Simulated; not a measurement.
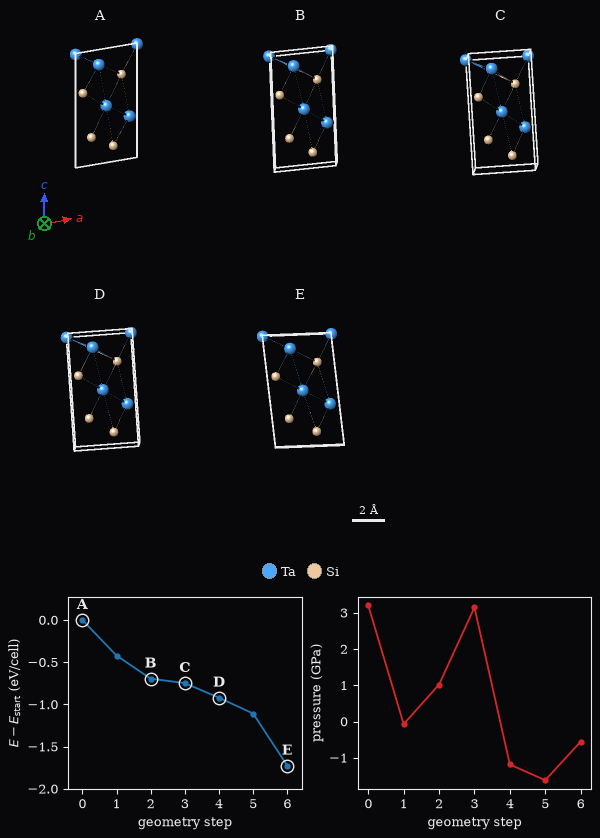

Frames of a relaxation of crystalline TaSi (built on the NaTl (B32)_227 type) (coarse preliminary run), marked on the history of the run. The picture is a ball-and-stick view of the cell of the calculation, reduced to other axes, seen along the b axis. Lengths and directions refer to the drawn axes.

Method: DFT PBE, scalar-relativistic, plane waves, PAW. (plane-wave cutoff 420 eV; k-point mesh 6 × 6 × 6; occupations gaussian; smearing width 0.1 eV; no spin polarisation; cell and atoms relaxed; force threshold 0.015 eV/Å; at most 120 steps)

Describe the path.

The run was cut off at its time limit before the relaxation converged, so the last structure is only a point on the way. Over 6 geometry steps the energy falls by 1.726 eV per cell of the calculation. Largest force component: 1 eV/Å at the start, 0.2 eV/Å at the end. Pressure: 3.20 GPa at the start and −0.55 GPa at the end. A Si atom moves most relative to the cell: 0.096 Å along [3 2 −2]. Largest moves by element: Si 0.096 Å, Ta 0.090 Å. The drawn cell changes as follows: a 4.471 → 4.751 Å (+6.3 %), b 4.480 → 4.123 Å (−8.0 %), c 7.504 → 7.317 Å (−2.5 %), α 74.0° → 76.8°, β 74.1° → 88.3°, γ 61.6° → 66.0°; the volume changes by +1.5 %. Among the contacts that change: Si–Ta 3.097 → 3.825 Å, Si–Ta 3.173 → 3.860 Å, Si–Ta 3.096 → 3.782 Å, Si–Ta 3.144 → 3.808 Å. The space group stays P1 (No. 1). From step 0 to 2: a Si atom moves most (0.12 Å), volume +1.6 %, energy −0.695 eV per cell of the calculation. From step 2 to 3: a Ta atom moves most (0.07 Å), volume +0.2 %, energy −52.7 meV per cell of the calculation. From step 3 to 4: a Si atom moves most (0.05 Å), volume +1.3 %, energy −0.173 eV per cell of the calculation. From step 4 to 6: a Si atom moves most (0.03 Å), volume −1.6 %, energy −0.805 eV per cell of the calculation.

Time and hardware: the PBE cell relaxation behind this (8 atoms in its input) was stopped at its time limit after 3.5 min of wall time on one thread of Intel Xeon 6975P-C (Granite Rapids), with a peak memory of 0.71 GiB. The command was `dft run input.yaml --threads 1 --pin off --max-ram 2560MiB --backend cpu --events-out ev --progress --plain --runs-dir out`. The host was shared with other jobs. The program was a development build.
